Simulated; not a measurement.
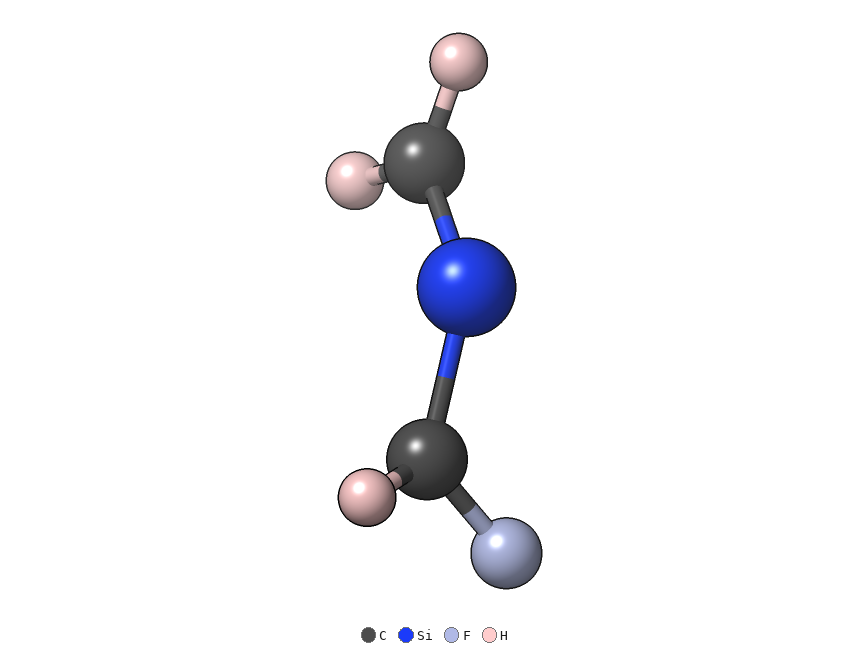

The computed structure is the end point of a PBE-D4/def2-SVP optimisation. No frequency run is at hand to confirm it as a minimum. Method: RKS PBE-D4/def2-SVP.

Computed properties:

The species is C₂H₃FSi.
- dipole moment: 0.84 D
- dispersion correction: −12.0 kJ/mol

The run behind this (7 atoms in its input) needed 13 s of wall time on 2 threads of Arm Neoverse V2. The host was shared with other jobs. The program was a development build.
